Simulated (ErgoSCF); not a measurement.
# CH2BN (SMILES B1C=N1), run twice

Aim: a single-point energy of CH2BN at UBPW91(Ergo)/cc-pCVDZ.

Program for the calculation: ErgoSCF 3.8.

7 further runs of the same task are left out: 7 set aside as unsound or not needed.

**1. The molecule**

CH2BN: 5 atoms, total charge 0, spin state singlet. SMILES: `B1C=N1`. The coordinates come from a GFN2-xTB relaxation.

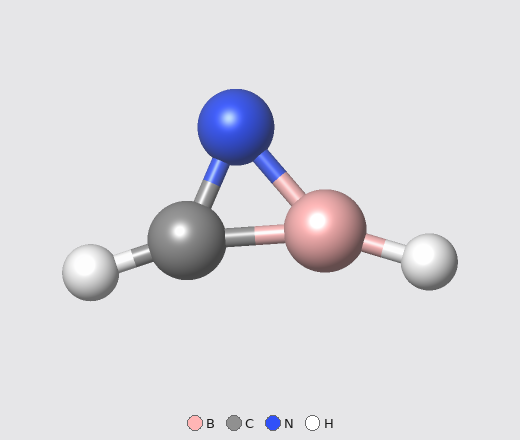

The structure, seen from a chosen angle (boron pink, carbon grey, nitrogen blue, hydrogen white).

**2. The input as first written**

Contents of mol.xyz:

```xyz
5
CH2BN
B     -0.695180    -0.126390    -0.264490
C      0.611740     0.300510     0.218960
N      0.366640    -0.976610     0.219110
H     -1.756790    -0.056700    -0.690500
H      1.473590     0.859180     0.516910
```

Command:

```console
$ ergo -m mol.xyz -e 'set_nthreads(1)' -e 'charge = 0' -e 'basis = "cc-pCVDZ"' -e 'tmpdir = "."' -e 'scf.starting_guess_disturbance = 0.1' -e 'J_K.threshold_2el_J = 0.01' -e 'scf.force_unrestricted = 1' -e 'XC.type = "GC2"' -e 'J_K.threshold_2el_K = 0.01' -e 'scf.output_mulliken_pop = 1' -e 'scf.max_number_of_iterations = 91' -e 'run "BPW91"'
```

Log:

```text
INMA ERGO version 3.8
[... 48 lines left out ...]
INDE PURIFICATION CONVERGED after 42 iterations
[... 36 lines left out ...]
INSC nuclearEnergy, energy_2el, energy = 51.734857, -125.968605, -311.769302
[... 36 lines left out ...]
INDE PURIFICATION CONVERGED after 37 iterations
[... 41 lines left out ...]
INDE PURIFICATION CONVERGED after 37 iterations
[... 41 lines left out ...]
INSC nuclearEnergy, energy_2el, energy = 51.734857, -318.975365, -477.268517
[... 41 lines left out ...]
INDE PURIFICATION CONVERGED after 38 iterations
[... 44 lines left out ...]
INDE PURIFICATION CONVERGED after 38 iterations
[... 31 lines left out ...]
INSC SCF: dipole_moment_z [atomic units] =      -1.38282611
[... 12 lines left out ...]
INSC Sum of Mulliken atomic spin densities:      -0.0000000
```

It took 1.8 min on 1 thread of Intel Xeon at 2.50GHz (Skylake/Cascade Lake), shared host; peak memory 0.27 GiB.

**3. Reading the log**

No converged result was reached.

What is wrong: the screening of the two-electron integrals is far too loose. The sound input differs in these keys, not all of which need be the cause: threshold j 1e-12 in place of 0.01; threshold k 1e-12 in place of 0.01.

**4. The mended input**

Contents of input.xyz:

```xyz
5

B     -0.695180    -0.126390    -0.264490
C      0.611740     0.300510     0.218960
N      0.366640    -0.976610     0.219110
H     -1.756790    -0.056700    -0.690500
H      1.473590     0.859180     0.516910
```

Command:

```console
$ ergo -m input.xyz -e 'set_nthreads(1)' -e 'scf.max_number_of_iterations = 80' -e 'scf.output_mulliken_pop = 1' -e 'basis = "cc-pCVDZ"' -e 'XC.type = "GC2"' -e 'scf.force_unrestricted = 1' -e 'tmpdir = "."' -e 'scf.starting_guess_disturbance = 0.1' -e 'run "BPW91"'
```

Log:

```text
[...]
INDF Weighted mixed functional:
[...]
INSC Energy   1 =         -6.54910529813
[...]
INDE PURIFICATION CONVERGED after 39 iterations
[...]
INDE PURIFICATION CONVERGED after 40 iterations
[...]
INDE PURIFICATION CONVERGED after 37 iterations
[...]
INDE E(LUMO) - E(HOMO) <=          0.14782116389 =          4.02241880529 eV
[...]
INSC Energy  22 =       -118.84198420784  ( diff     -0.000000000004206 )
[...]
RESC CONVERGED after  22 iterations.
RESC FINAL ENERGY:       -118.84198420784
RESC FINAL <S2> =          0.00000000000
[...]
INSC SCF: dipole_moment_x [atomic units] =       0.07699680
INSC SCF: dipole_moment_y [atomic units] =       0.59076120
INSC SCF: dipole_moment_z [atomic units] =      -0.01409655
[...]
```

Wall time 54 s (1 thread of Intel Xeon at 2.50GHz (Skylake/Cascade Lake), shared host); peak memory 0.27 GiB.

**5. Results**

At UBPW91(Ergo)/cc-pCVDZ:

| quantity | value |
| --- | --- |
| total energy | -118.84198 Eh |
| dipole moment | 1.51 D |
